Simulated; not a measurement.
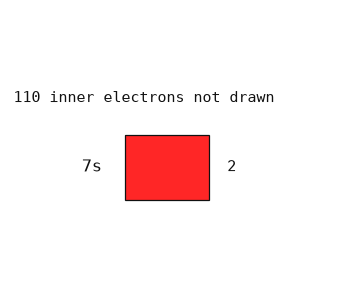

Figure 1. The outer shells as the input fills them: a box for each of the 2l + 1 orbitals, shaded by the share of the shell that is filled, with the electron count at the right.

Atomic calculation, with input and output: Cn

System: a free Cn atom in the configuration [Rn] 5f14 6d10 7s2.
Method: non-relativistic Kohn-Sham, PBE, spin-polarised, spherical densities, point nucleus (the in-house radial solver).

### Key numbers

```
                       quantity                      value
                        outcome                  converged
                   total energy        −40943.0568 hartree
                 kinetic energy         40936.3538 hartree
        electron–nucleus energy        −97049.4490 hartree
                 Hartree energy         15770.6296 hartree
    exchange–correlation energy        −600.591276 hartree
radius at density 0.001 e/bohr³                  4.75 bohr
                 SCF iterations                         14
                       hardware  1 CPU thread, shared host
                      wall time                     0.55 s
```

### Notes

Relativity is left out, which matters for an atom this heavy.

### The input
```
Z 112
configuration [Rn] 5f14 6d10 7s2
relativity non-relativistic
functional pbe,pbe
spin polarised
nucleus point
```

Energies in input and log are in hartree, lengths in bohr.

### Output
```
1s      1   1.0000       -5554.19421352
2s      1   1.0000       -1002.72903387
2p      1   3.0000        -976.39699888
3s      1   1.0000        -270.06908139
3p      1   3.0000        -256.61626130
3d      1   5.0000        -231.46102139
4s      1   1.0000         -76.06883651
4p      1   3.0000         -69.43275566
4d      1   5.0000         -56.95125601
4f      1   7.0000         -39.35391450
5s      1   1.0000         -18.49645300
5p      1   3.0000         -15.58837373
5d      1   5.0000         -10.29841492
5f      1   7.0000          -3.52360729
6s      1   1.0000          -2.88958959
6p      1   3.0000          -1.93186224
6d      1   5.0000          -0.45294424
7s      1   1.0000          -0.17834577
1s      2   1.0000       -5554.19421352
2s      2   1.0000       -1002.72903387
2p      2   3.0000        -976.39699888
3s      2   1.0000        -270.06908139
3p      2   3.0000        -256.61626130
3d      2   5.0000        -231.46102139
4s      2   1.0000         -76.06883651
4p      2   3.0000         -69.43275566
4d      2   5.0000         -56.95125601
4f      2   7.0000         -39.35391450
5s      2   1.0000         -18.49645300
5p      2   3.0000         -15.58837373
5d      2   5.0000         -10.29841492
5f      2   7.0000          -3.52360729
6s      2   1.0000          -2.88958959
6p      2   3.0000          -1.93186224
6d      2   5.0000          -0.45294424
7s      2   1.0000          -0.17834577
Etot -40943.05681444267
Ekin 40936.353849928186
Encl -97049.44898901467
Eh 15770.629600857992
Exc -600.5912762141916
err 3.0901467237767483e-09
it 14
```

### Orbitals

| orbital | occupation | energy (eV) | ⟨r⟩ (bohr) | outer maximum (bohr) |
| --- | --- | --- | --- | --- |
| 1s up | 1 | −151137.3 | 0.01348 | 0.00896 |
| 1s down | 1 | −151137.3 | 0.01348 | 0.00896 |
| 2s up | 1 | −27285.6 | 0.05603 | 0.0482 |
| 2s down | 1 | −27285.6 | 0.05603 | 0.0482 |
| 2p up | 3 | −26569.1 | 0.04714 | 0.0372 |
| 2p down | 3 | −26569.1 | 0.04714 | 0.0372 |
| 3s down | 1 | −7349.0 | 0.1374 | 0.129 |
| 3s up | 1 | −7349.0 | 0.1374 | 0.129 |
| 3p down | 3 | −6982.9 | 0.1297 | 0.120 |
| 3p up | 3 | −6982.9 | 0.1297 | 0.120 |
| 3d down | 5 | −6298.4 | 0.1116 | 0.0929 |
| 3d up | 5 | −6298.4 | 0.1116 | 0.0929 |
| 4s up | 1 | −2069.9 | 0.2836 | 0.274 |
| 4s down | 1 | −2069.9 | 0.2836 | 0.274 |
| 4p down | 3 | −1889.4 | 0.2804 | 0.269 |
| 4p up | 3 | −1889.4 | 0.2804 | 0.269 |
| 4d up | 5 | −1549.7 | 0.2714 | 0.255 |
| 4d down | 5 | −1549.7 | 0.2714 | 0.255 |
| 4f up | 7 | −1070.9 | 0.2498 | 0.209 |
| 4f down | 7 | −1070.9 | 0.2498 | 0.209 |
| 5s up | 1 | −503.314 | 0.5540 | 0.536 |
| 5s down | 1 | −503.314 | 0.5540 | 0.536 |
| 5p up | 3 | −424.181 | 0.5669 | 0.544 |
| 5p down | 3 | −424.181 | 0.5669 | 0.544 |
| 5d up | 5 | −280.234 | 0.5975 | 0.560 |
| 5d down | 5 | −280.234 | 0.5975 | 0.560 |
| 5f down | 7 | −95.882 | 0.6798 | 0.595 |
| 5f up | 7 | −95.882 | 0.6798 | 0.595 |
| 6s up | 1 | −78.630 | 1.164 | 1.08 |
| 6s down | 1 | −78.630 | 1.164 | 1.08 |
| 6p up | 3 | −52.569 | 1.264 | 1.15 |
| 6p down | 3 | −52.569 | 1.264 | 1.15 |
| 6d up | 5 | −12.325 | 1.664 | 1.37 |
| 6d down | 5 | −12.325 | 1.664 | 1.37 |
| 7s up | 1 | −4.853 | 3.397 | 2.80 |
| 7s down | 1 | −4.853 | 3.397 | 2.80 |

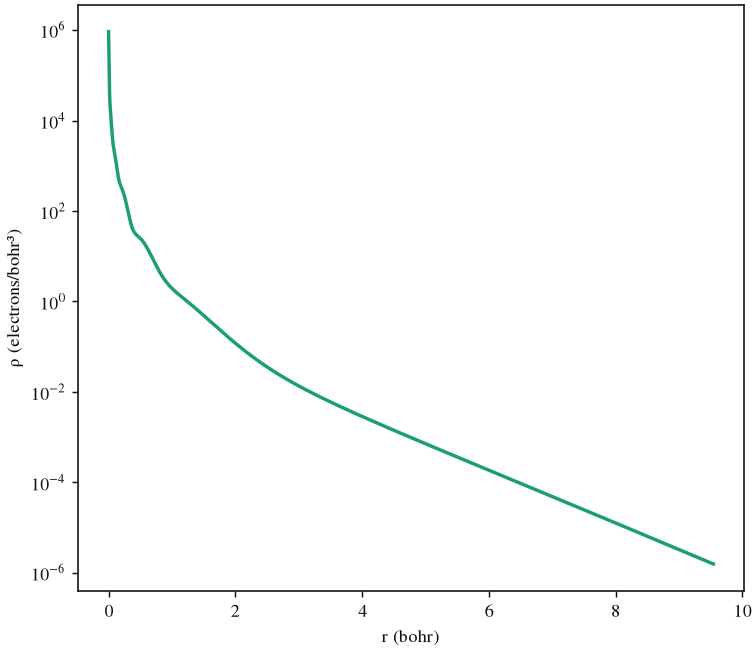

Figure 2. The electron density ρ(r) on a logarithmic scale. The density falls from 920000 electrons/bohr³ at the inner end (r = 0.00045 bohr) to 0.001 at r = 4.75 bohr, a common measure of the size of an atom or ion. The highest occupied orbital, 7s (⟨r⟩ = 3.40 bohr, −4.85 eV), is also the most diffuse and sets the fall-off far out: over the last part drawn ln ρ falls by 1.4 per bohr, against 2√(−2ε) = 1.2 for the pure exponential. At the nucleus d ln ρ/dr is −220 per bohr, near the cusp value −2Z = −224. The steps in the slope mark the shells; the radial density has its minima at 0.017, 0.066, 0.17 and 0.41 bohr.

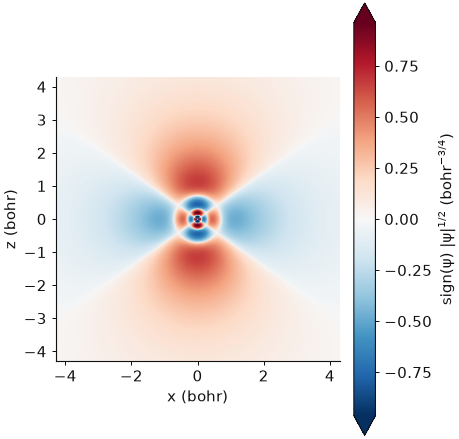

Figure 3. The 6d(z²) orbital. In the xz plane through the nucleus, the colour gives the signed square root of ψ. The radial function comes from the spherical calculation and is multiplied by a real spherical harmonic; the overall sign is chosen so that the largest lobe of P(r) is positive. It has two nodal cones about z and 3 radial nodes, at r = 0.123, 0.307 and 0.713 bohr. The outermost maximum of P² lies at 1.37 bohr, ⟨r⟩ = 1.66 bohr, 90 % of the charge lies within 2.51 bohr, and the eigenvalue is −12.3 eV, with 10 electrons in the shell.

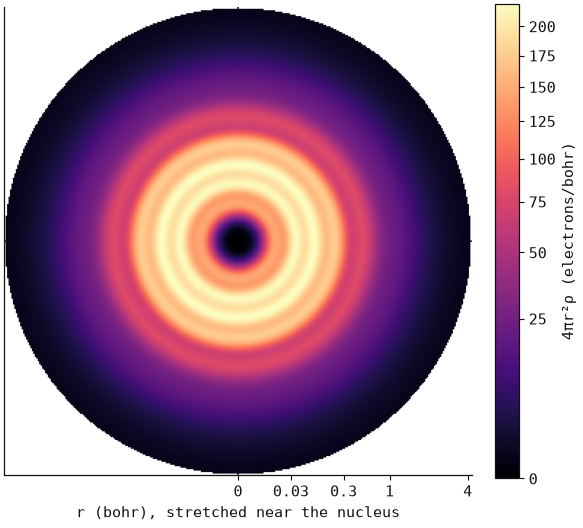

Figure 4. The radial density 4πr²ρ as a disc about the nucleus, with the radius drawn as r to the power 0.3. There are 5 maxima, at r = 0.0102, 0.0417, 0.102, 0.224 and 0.523 bohr, parted by minima at 0.0168, 0.0664, 0.171 and 0.408 bohr, inside which lie 1.9, 11.4, 31.7 and 62.0 electrons. The configuration has 7 principal shells, so not every shell has a maximum of its own.
